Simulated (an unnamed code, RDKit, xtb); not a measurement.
# Isomers of C5H2N2OS, a sample narrowed down

Which of a sample of isomers of C5H2N2OS is the most stable in the gas at 298.15 K, and what are its properties? The sample is small against all isomers, and the most stable one of this formula need not be in it.

Plan: many cheap relaxations first (GFN2-xTB), then density-functional screening, relaxation at B3LYP/def2-SVP, vibrations (at GFN2-xTB) and a final energy. The numbers are computed, not measured.

### Step 1. Drawing up candidates

Isomers were taken from a list of plausible structures; this is a sample, not all of them. That gives 3 candidates.

Candidates are built by distance geometry, with a force field where one applies, in up to four conformers (letters a to d).

### Step 2. First filter: tight binding

All 4 starts are relaxed the same way. One of them, c339a (taken from a list of positional isomers, embedded by distance geometry and MMFF94), in full:

File start.xyz:

```xyz
11
c339a
C     -1.756579     0.023277    -1.559539
C     -0.882317    -0.243662    -0.467846
C     -0.194278    -1.006306     1.492116
C     -0.373421    -1.736845     2.750007
C      0.980464    -0.427202     0.999311
N     -2.511170     0.215268    -2.461435
N     -1.283169    -0.928518     0.588028
O      0.590135    -1.854014     3.535698
S      0.705828     0.341562    -0.453046
H     -1.315208    -2.126102     2.940708
H      1.882584    -0.357185     1.571215
```

Run with:

```bash
$ xtb start.xyz --gfn 2 --opt
```

Output:

```text
* xtb version 6.7.1
   ID    Z sym.   atoms
    1    6 C      1-5
    2    7 N      6, 7
    3    8 O      8
    4   16 S      9
    5    1 H      10, 11

           -------------------------------------------------
          |                Calculation Setup                |
           -------------------------------------------------

          program call               : xtb start.xyz --gfn 2 --opt
          coordinate file            : start.xyz
          omp threads                :                     2

           -------------------------------------------------
          |                 G F N 2 - x T B                 |
           -------------------------------------------------

      * Hamiltonian:
        H0-scaling (s, p, d)           1.850000    2.230000    2.230000
        zeta-weighting                 0.500000
      * Dispersion:
        s8                             2.700000
        a1                             0.520000
        a2                             5.000000
        s9                             5.000000
      * Repulsion:
        kExp                           1.500000    1.000000
        rExp                           1.000000
      * Coulomb:
        alpha                          2.000000
        third order                    shell-resolved
        anisotropic                    true
        a3                             3.000000
        a5                             4.000000
        cn-shift                       1.200000
        cn-exp                         4.000000
        max-rad                        5.000000

          ...................................................
          :                      SETUP                      :
          :.................................................:
          :  # basis functions                  44          :
          :  # atomic orbitals                  43          :
          :  # shells                           21          :
          :  # electrons                        44          :
          :  max. iterations                   250          :
          :  Hamiltonian                  GFN2-xTB          :
          :  restarted?                      false          :
          :  GBSA solvation                  false          :
          :  PC potential                    false          :
          :  electronic temp.          300.0000000     K    :
          :  accuracy                    1.0000000          :
          :  -> integral cutoff          0.2500000E+02      :
          :  -> integral neglect         0.1000000E-07      :
          :  -> SCF convergence          0.1000000E-05 Eh   :
          :  -> wf. convergence          0.1000000E-03 e    :
          :  Broyden damping             0.4000000          :
          :  net charge                          0          :
          :  unpaired electrons                  0          :
          ...................................................

[... 7 lines left out ...]
   *** convergence criteria satisfied after 14 iterations ***
[... 28 lines left out ...]
         :: total energy             -24.783700646496 Eh    ::
[... 32 lines left out ...]
          :   energy convergence         0.5000000E-05 Eh   :
          :   grad. convergence          0.1000000E-02 Eh/α :
[... 26 lines left out ...]
 * total energy  :   -24.7837006 Eh     change       -0.1391243E-10 Eh
[... 16 lines left out ...]
 * total energy  :   -24.7990435 Eh     change       -0.1534290E-01 Eh
[... 16 lines left out ...]
 * total energy  :   -24.8017161 Eh     change       -0.2672512E-02 Eh
[... 16 lines left out ...]
 * total energy  :   -24.8021016 Eh     change       -0.3855626E-03 Eh
[... 16 lines left out ...]
 * total energy  :   -24.8022711 Eh     change       -0.1695155E-03 Eh
[... 16 lines left out ...]
 * total energy  :   -24.8021776 Eh     change        0.9351891E-04 Eh
[... 16 lines left out ...]
 * total energy  :   -24.8024317 Eh     change       -0.2541168E-03 Eh
[... 17 lines left out ...]
 * total energy  :   -24.8024520 Eh     change       -0.2031828E-04 Eh
[... 17 lines left out ...]
 * total energy  :   -24.8024600 Eh     change       -0.7959711E-05 Eh
[... 17 lines left out ...]
 * total energy  :   -24.8024626 Eh     change       -0.2637303E-05 Eh
[... 4 lines left out ...]
   *** GEOMETRY OPTIMIZATION CONVERGED AFTER 10 ITERATIONS ***
[... 2 lines left out ...]
 total energy gain   :        -0.0187620 Eh      -11.7733 kcal/mol
[... 15 lines left out ...]
 final structure:
[... 36 lines left out ...]
          |                Final Singlepoint                |
[... 18 lines left out ...]
          :  -> SCF convergence          0.1000000E-05 Eh   :
          :  -> wf. convergence          0.1000000E-03 e    :
[... 10 lines left out ...]
   *** convergence criteria satisfied after 3 iterations ***
[... 28 lines left out ...]
         :: total energy             -24.802462645704 Eh    ::
[... 41 lines left out ...]
 Mol. C6AA /au·bohr⁶  :       2996.763470
 Mol. C8AA /au·bohr⁸  :      88286.366329
 Mol. α(0) /au        :         86.962769

Wiberg/Mayer (AO) data.
largest (>0.10) Wiberg bond orders for each atom

 ---------------------------------------------------------------------------
     #   Z sym  total        # sym  WBO       # sym  WBO       # sym  WBO
 ---------------------------------------------------------------------------
     1   6      3.955 --     6      2.801     2      1.112
     2   6      3.962 --     7      1.595     1      1.112     9      1.077
     3   6      3.976 --     5      1.490     7      1.253     4      1.044
[... 7 lines of this table left out ...]
    11   1      0.991 --     5      0.963
 ---------------------------------------------------------------------------

Topologies differ in total number of bonds
Writing topology from bond orders to xtbtopo.mol

molecular dipole:
                 x           y           z       tot (Debye)
 q only:        0.467       0.329      -0.324
   full:        0.867       0.310      -0.023       2.340
molecular quadrupole (traceless):
                xx          xy          yy          xz          yz          zz
 q only:        3.159       2.410       4.165      -6.974       4.731      -7.324
  q+dip:        3.164       2.991       6.489     -10.359       6.110      -9.653
   full:        2.119       2.353       8.324     -11.629       7.534     -10.443

           -------------------------------------------------
          |                Geometry Summary                 |
           -------------------------------------------------

      molecular mass/u    :      138.1471597
   center of mass at/Å    :       -0.3355450      -0.5236240       0.4296181
  moments of inertia/u·Å² :        0.1432782E+03   0.5682157E+03   0.7114936E+03
rotational constants/cm⁻¹ :        0.1176566E+00   0.2966766E-01   0.2369330E-01

 * 7 selected distances

     #   Z          #   Z                                           value/Å
     3   6          5   6                                         1.3791810
     1   6          6   7                                         1.1456436
     2   6          7   7                                         1.2853778
     3   6          7   7                                         1.3513625
     4   6          8   8                                         1.2023455
     5   6          9  16                                         1.6988759 (max)
     5   6         11   1                                         1.0719981 (min)

 * 5 distinct bonds (by element types)

   Z      Z             #   av. dist./Å        max./Å        min./Å
   1 H    6 C           1     1.0719981     1.0719981     1.0719981
   6 C    6 C           1     1.3791810     1.3791810     1.3791810
   6 C    7 N           3     1.2607946     1.3513625     1.1456436
   6 C    8 O           1     1.2023455     1.2023455     1.2023455
   6 C   16 S           1     1.6988759     1.6988759     1.6988759

optimized geometry written to: xtbopt.xyz

           -------------------------------------------------
          | TOTAL ENERGY              -24.802462645704 Eh   |
          | GRADIENT NORM               0.000991725031 Eh/α |
          | HOMO-LUMO GAP               2.618555997826 eV   |
           -------------------------------------------------

------------------------------------------------------------------------
------------------------------------------------------------------------
 total:
```

### Step 3. What the search left

4 of the 4 relaxations converged. 4 distinct structures remain:

```tsv
label	start	SMILES after	spin	energy (kcal/mol)
c384a	drawn	N#Cc1cnc(C=O)s1	singlet	0.0
c339a	drawn	N#Cc1nc(C=O)cs1	singlet	0.9
c017a	drawn	N#Cc1csc(C=O)n1	singlet	1.3
c017b	drawn	N#Cc1csc(C=O)n1	singlet	4.1
```

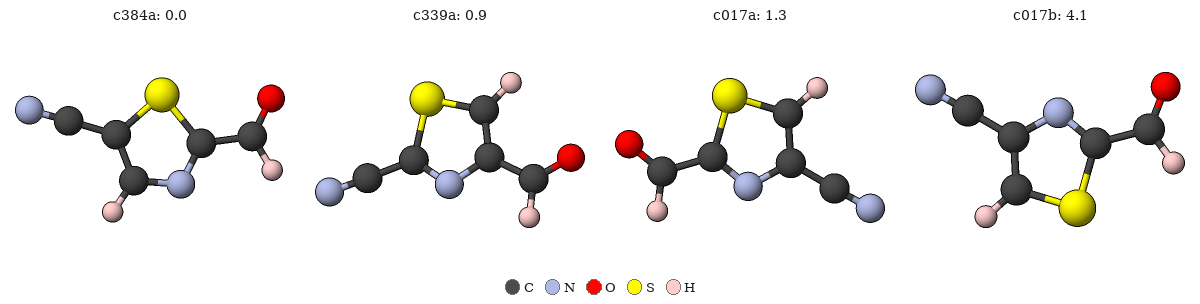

The 4 lowest minima that did not fall apart, with their GFN2-xTB energies in kcal/mol.

### Step 4. Second filter: single points

A choice of the minima (the low ones first, few conformers of a pattern, up to a cap) and the lowest that fell apart get a single point at r2SCAN-D4/def2-SVP on the tight-binding geometry, and one at HF/STO-3G for comparison. The lowest singlets are also tried as triplets at the same geometry (label ending in t). The first, c384a:

File input.yaml:

```yaml
basis:
  gaussian: {orbitals: def2-SVP}
crystal:
  periodic: [false, false, false]
  atoms:
    - {symbol: C, position_ang: [-1.362505, -0.315409, -1.725966]}
    - {symbol: C, position_ang: [-0.861043, -0.468907, -0.429520]}
    - {symbol: C, position_ang: [-0.581879, 0.540968, 0.477240]}
    - {symbol: C, position_ang: [-0.005239, -1.167766, 1.712152]}
    - {symbol: C, position_ang: [0.480165, -1.900062, 2.871304]}
    - {symbol: "N", position_ang: [-1.774868, -0.171686, -2.786197]}
    - {symbol: "N", position_ang: [-0.110778, 0.125780, 1.648399]}
    - {symbol: O, position_ang: [0.579473, -3.097568, 2.927494]}
    - {symbol: S, position_ang: [-0.503851, -2.009491, 0.257072]}
    - {symbol: H, position_ang: [-0.718361, 1.590993, 0.291562]}
    - {symbol: H, position_ang: [0.754088, -1.234325, 3.707629]}
hamiltonian: {xc: r2scan, dispersion: d4}
scf: {lower_state_search: off}
output: {orbitals: {seedname: orbitals}}
```

Run with:

```bash
$ dft run input.yaml --threads 2 --pin off --max-ram 5220MiB --events-out events.jsonl --progress --plain --runs-dir runs
```

Output:

```text
Warning: RAYON_NUM_THREADS=2 ignored (pool sized by the plan → 2); use --threads N
Functional definition: r2SCAN
  name "r2SCAN"
  parameter k0 = 0.174
  parameter k1 = 0.065
  parameter a1 = 4.9479
  exchange = r2scan_x(k0 = k0, k1 = k1, a1 = a1)
  correlation = r2scan_c
these checks for a lower state are left out or cut short: stability, starts, cluster_reference, orbital_swaps, neighbouring_geometries, increment
1598 factors; their error is unknown
mean field evaluation 1: about -21046.5052 eV, gradient 7.6e1 eV
mean field evaluation 2: about -20969.7117 eV, gradient 1.8e2 eV
mean field evaluation 4: about -21060.0142 eV, gradient 2.2e1 eV
mean field evaluation 8: about -21061.1149 eV, gradient 6.4e-1 eV
mean field evaluation 16: about -21061.0287 eV, gradient 9.0e-4 eV
mean field -21061.02872412 eV, -773.9785299335 hartree, gradient 9.8e-6 eV, S^2 0.000000; 0 other end points of the search recorded, 0 dependent functions left out
reference -21061.02873181 eV, -773.9785302160 hartree; 35, 35 occupied and 105, 105 virtual orbitals, 1598 factors
Total energy: -21061.12342294 eV, -773.9820100507 hartree
Checks for a lower state left out: stability, starts, cluster_reference, orbital_swaps, neighbouring_geometries, increment
```

Run time: 3.3 s. Hardware: 2 threads of Arm Neoverse V2, shared host; peak memory 0.18 GiB.

Relative energies in kcal/mol, each column from its lowest structure that stays in one piece:

```tsv
label	SMILES	spin	GFN2-xTB	HF/STO-3G	r2SCAN-D4/def2-SVP
c384a	N#Cc1cnc(C=O)s1	singlet	0.0	0.9	0.0
c017a	N#Cc1csc(C=O)n1	singlet	1.3	0.0	0.8
c339a	N#Cc1nc(C=O)cs1	singlet	0.9	1.2	2.6
c017b	N#Cc1csc(C=O)n1	singlet	4.1	3.5	5.4
c384at	N#Cc1cnc(C=O)s1	triplet	–	–	61.8
c017at	N#Cc1csc(C=O)n1	triplet	–	–	66.3
c339at	N#Cc1nc(C=O)cs1	triplet	–	–	71.7
```

### Step 5. Refinement at B3LYP/def2-SVP

3 candidates are relaxed at B3LYP/def2-SVP (chosen among the lowest in one piece). The first, c384a:

File input.yaml:

```yaml
crystal:
  periodic: [false, false, false]
  atoms:
    - symbol: C
      position_ang: [-1.362505, -0.315409, -1.725966]
    - symbol: C
      position_ang: [-0.861043, -0.468907, -0.429520]
    - symbol: C
      position_ang: [-0.581879, 0.540968, 0.477240]
    - symbol: C
      position_ang: [-0.005239, -1.167766, 1.712152]
    - symbol: C
      position_ang: [0.480165, -1.900062, 2.871304]
    - symbol: "N"
      position_ang: [-1.774868, -0.171686, -2.786197]
    - symbol: N
      position_ang: [-0.110778, 0.125780, 1.648399]
    - symbol: O
      position_ang: [0.579473, -3.097568, 2.927494]
    - symbol: S
      position_ang: [-0.503851, -2.009491, 0.257072]
    - symbol: H
      position_ang: [-0.718361, 1.590993, 0.291562]
    - symbol: H
      position_ang: [0.754088, -1.234325, 3.707629]
basis:
  gaussian:
    orbitals: def2-SVP
scf:
  lower_state_search: "off"
relax:
  f_tol: 0.006
hamiltonian:
  xc: {name: B3LYP}
```

Run with:

```bash
$ dft run input.yaml --threads 2 --pin off --max-ram 5220MiB --events-out events.jsonl --progress --plain --runs-dir runs
```

Output:

```text
Warning: RAYON_NUM_THREADS=2 ignored (pool sized by the plan → 2); use --threads N
The last accepted step is kept in runs//last_step.txt (removed where the run ends without a failure and the disk answers)
Functional definition: B3LYP
  name "B3LYP"
  parameter a0 = 0.2
  parameter ax = 0.72
  parameter ac = 0.81
  exchange = (1 - a0 - ax)*slater_x + ax*b88_x + a0*exact_x
  correlation = (1 - ac)*vwn_rpa_c + ac*lyp_c
these checks for a lower state are left out or cut short: stability, starts, cluster_reference, orbital_swaps, neighbouring_geometries, increment
1580 factors; integrals over basis functions are off by at most 3.6e-4 eV
mean field evaluation 1: about -21054.4998 eV, gradient 7.3e1 eV
mean field evaluation 2: about -21009.9226 eV, gradient 1.5e2 eV
mean field evaluation 4: about -21067.0388 eV, gradient 1.4e1 eV
mean field evaluation 8: about -21067.4986 eV, gradient 3.5e-1 eV
mean field evaluation 16: about -21067.5819 eV, gradient 1.2e-3 eV
mean field -21067.58187204 eV, -774.2193536774 hartree, gradient 7.5e-6 eV, S^2 0.000000; 0 other end points of the search recorded, 0 dependent functions left out
the calculation of the forces begins
reference -21067.58210682 eV, -774.2193623056 hartree; 35, 35 occupied and 105, 105 virtual orbitals, 1580 factors
relax step   1: F+E_penalty+E_count = -21067.58187204 eV  Δ(F+E_penalty+E_count) = +0.000e0 eV  max|allowed force component| = 1.855e0 eV/Å  Δτ_max = 0.0000 Å  (20 SCF iters, accepted)
these checks for a lower state are left out or cut short: stability, starts, cluster_reference, orbital_swaps, neighbouring_geometries, increment
1580 factors; integrals over basis functions are off by at most 3.9e-4 eV
mean field -21067.64168758 eV, -774.2215518582 hartree, gradient 1.5e-6 eV, S^2 0.000000; 0 other end points of the search recorded, 0 dependent functions left out
the calculation of the forces begins
reference -21067.64192362 eV, -774.2215605326 hartree; 35, 35 occupied and 105, 105 virtual orbitals, 1580 factors
relax step   2: F+E_penalty+E_count = -21067.64168758 eV  Δ(F+E_penalty+E_count) = -5.982e-2 eV  max|allowed force component| = 4.349e-1 eV/Å  Δτ_max = 0.0379 Å  (24 SCF iters, accepted)
these checks for a lower state are left out or cut short: stability, starts, cluster_reference, orbital_swaps, neighbouring_geometries, increment
1580 factors; integrals over basis functions are off by at most 4.0e-4 eV
mean field evaluation 32: about -21067.5675 eV, gradient 6.3e-3 eV
mean field -21067.64806908 eV, -774.2217863738 hartree, gradient 1.9e-6 eV, S^2 0.000000; 0 other end points of the search recorded, 0 dependent functions left out
the calculation of the forces begins
reference -21067.64830562 eV, -774.2217950666 hartree; 35, 35 occupied and 105, 105 virtual orbitals, 1580 factors
relax step   3: F+E_penalty+E_count = -21067.64806908 eV  Δ(F+E_penalty+E_count) = -6.381e-3 eV  max|allowed force component| = 1.653e-1 eV/Å  Δτ_max = 0.0196 Å  (25 SCF iters, accepted)
[... 5 lines left out ...]
relax step   4: F+E_penalty+E_count = -21067.64822664 eV  Δ(F+E_penalty+E_count) = -1.576e-4 eV  max|allowed force component| = 1.537e-1 eV/Å  Δτ_max = 0.0031 Å  (17 SCF iters, accepted)
[... 5 lines left out ...]
relax step   5: F+E_penalty+E_count = -21067.64587032 eV  Δ(F+E_penalty+E_count) = +2.356e-3 eV  max|allowed force component| = 3.051e-1 eV/Å  Δτ_max = 0.0247 Å  (25 SCF iters, rejected (line search))
[... 5 lines left out ...]
relax step   6: F+E_penalty+E_count = -21067.64962336 eV  Δ(F+E_penalty+E_count) = -1.397e-3 eV  max|allowed force component| = 2.820e-2 eV/Å  Δτ_max = 0.0124 Å  (25 SCF iters, accepted)
[... 5 lines left out ...]
relax step   7: F+E_penalty+E_count = -21067.64966179 eV  Δ(F+E_penalty+E_count) = -3.843e-5 eV  max|allowed force component| = 3.908e-2 eV/Å  Δτ_max = 0.0025 Å  (17 SCF iters, accepted)
[... 6 lines left out ...]
relax step   8: F+E_penalty+E_count = -21067.64968363 eV  Δ(F+E_penalty+E_count) = -2.184e-5 eV  max|allowed force component| = 1.878e-2 eV/Å  Δτ_max = 0.0025 Å  (16 SCF iters, accepted)
these checks for a lower state are left out or cut short: stability, starts, cluster_reference, orbital_swaps, neighbouring_geometries, increment
1580 factors; integrals over basis functions are off by at most 3.9e-4 eV
mean field -21067.64969314 eV, -774.2218460570 hartree, gradient 2.8e-6 eV, S^2 0.000000; 0 other end points of the search recorded, 0 dependent functions left out
the calculation of the forces begins
reference -21067.64992973 eV, -774.2218547516 hartree; 35, 35 occupied and 105, 105 virtual orbitals, 1580 factors
relax step   9: F+E_penalty+E_count = -21067.64969314 eV  Δ(F+E_penalty+E_count) = -9.508e-6 eV  max|allowed force component| = 3.311e-3 eV/Å  Δτ_max = 0.0010 Å  (14 SCF iters, accepted)
Total energy: -21067.64992973 eV, -774.2218547516 hartree
Atom 0 at    -1.371692    -0.316550    -1.749547 Å, force     0.000261     0.000682     0.000727 eV/Å
Atom 1 at    -0.863344    -0.455153    -0.431981 Å, force     0.000225    -0.003311     0.000332 eV/Å
Atom 2 at    -0.583359     0.559288     0.476272 Å, force    -0.000364     0.001772    -0.000953 eV/Å
Atom 3 at    -0.003193    -1.158607     1.719015 Å, force    -0.000093    -0.000289    -0.000174 eV/Å
Atom 4 at     0.489357    -1.918175     2.891035 Å, force    -0.000223     0.000500    -0.000778 eV/Å
Atom 5 at    -1.788073    -0.197453    -2.827827 Å, force    -0.000499    -0.000039    -0.001308 eV/Å
Atom 6 at    -0.104031     0.146426     1.671430 Å, force     0.000298     0.000340     0.001028 eV/Å
Atom 7 at     0.574235    -3.122162     2.913206 Å, force     0.000095    -0.000265     0.000395 eV/Å
Atom 8 at    -0.498854    -2.001569     0.270636 Å, force    -0.000003     0.001792     0.000106 eV/Å
Atom 9 at    -0.729255     1.620820     0.269085 Å, force     0.000138    -0.000535     0.000310 eV/Å
Atom 10 at     0.773411    -1.264338     3.749845 Å, force     0.000166    -0.000647     0.000314 eV/Å
Dipole moment:     0.111967     0.235399     0.334784 e Å
Checks for a lower state left out: stability, starts, cluster_reference, orbital_swaps, neighbouring_geometries, increment
```

Wall time 32 s (2 threads of Arm Neoverse V2, shared host); peak memory 0.36 GiB.

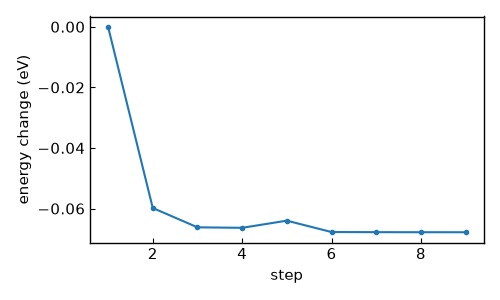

Energy along the run, all evaluated steps.

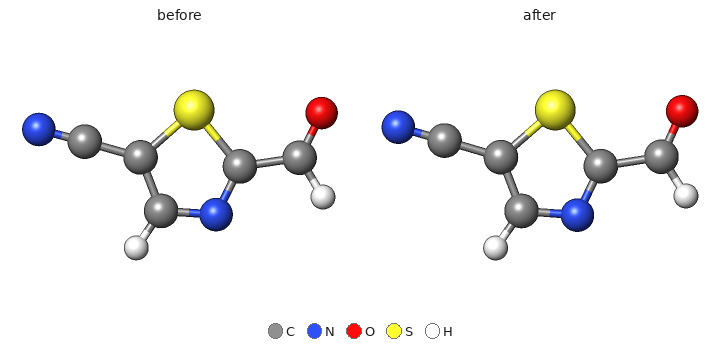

Before and after, at one scale.

After the run. Bond lengths: C1–C2 1.419 Å, C2–C3 1.390 Å, C4–C5 1.481 Å, C1–N6 1.162 Å, C3–N7 1.352 Å, C4–N7 1.310 Å, C5–O8 1.207 Å, C2–S9 1.737 Å, C4–S9 1.748 Å, C3–H10 1.091 Å, C5–H11 1.116 Å. Some angles: C1–C2–C3 127.4°, C1–C2–S9 122.5°, C3–C2–S9 110.1°, C2–C1–N6 179.7°, C2–C3–N7 115.2°, C4–C5–O8 123.3°, C5–C4–N7 124.4°, C5–C4–S9 120.2°, N7–C4–S9 115.4°, C3–N7–C4 111.3°.

### Step 6. The relaxed candidates

```tsv
label	spin	r2SCAN-D4/def2-SVP (kcal/mol)	B3LYP/def2-SVP, relaxed (kcal/mol)	time
c384a	singlet	0.0	0.0	32 s
c017a	singlet	0.8	0.3	29 s
c339a	singlet	2.6	1.7	32 s
```

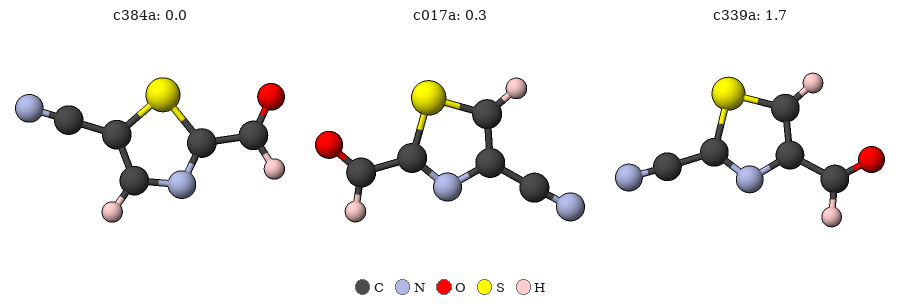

The relaxed structures, with energies at B3LYP/def2-SVP in kcal/mol.

(Continued in part 2 of 2.)
